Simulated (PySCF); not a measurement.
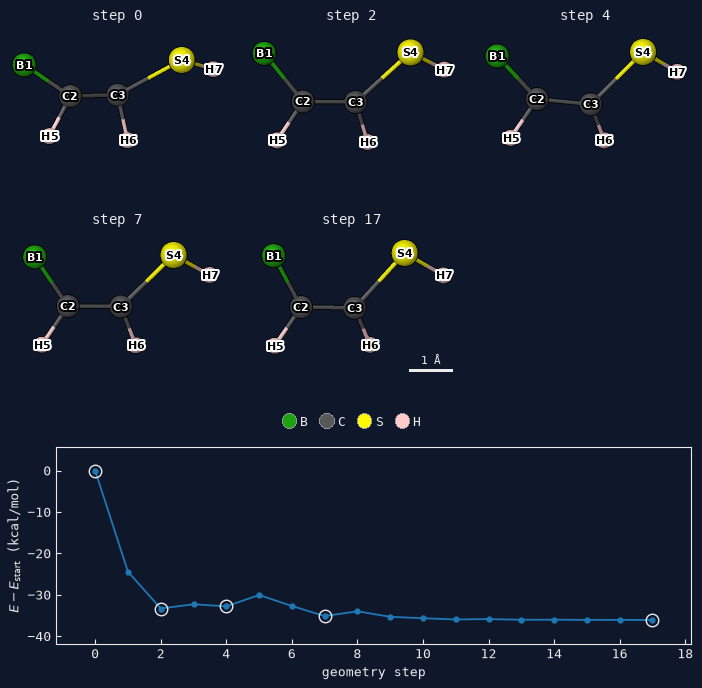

Frames of a relaxation of C2H3BS, marked on the history of the run. The picture is a ball-and-stick view, seen from a free direction.



Computed with PySCF, RKS PBE-D4/def2-SVP, density fitting. 

**What happens along the run?**

The largest move after the best rigid fit is that of B1, 0.49 Å. By element the largest moves are B 0.49 Å, S 0.39 Å, C 0.38 Å, H 0.33 Å. Among the contacts that change: B1–C2 1.404 → 1.533 Å, C3–S4 1.824 → 1.750 Å, C2–C3 1.427 → 1.370 Å, C2–H5 1.060 → 1.108 Å. Among the angles between lasting bonds that change: B1–C2–H5 95.6° → 118.2°, B1–C2–C3 144.8° → 125.0°, C2–C3–H6 103.8° → 120.9°. The energy falls by 36.1 kcal/mol in 17 geometry steps. From step 0 to 2: C3 moves most (0.33 Å), energy −33.3 kcal/mol. From step 2 to 4: C3 moves most (0.12 Å), energy +0.52 kcal/mol. From step 4 to 7: B1 moves most (0.15 Å), energy −2.35 kcal/mol. From step 7 to 17: B1 moves most (0.12 Å), energy −0.93 kcal/mol.

Timing: the PySCF run behind this (7 atoms in its input) took 77 s (wall time) on 2 threads of AMD EPYC 9B14. The host was shared with other jobs, which can slow a run.
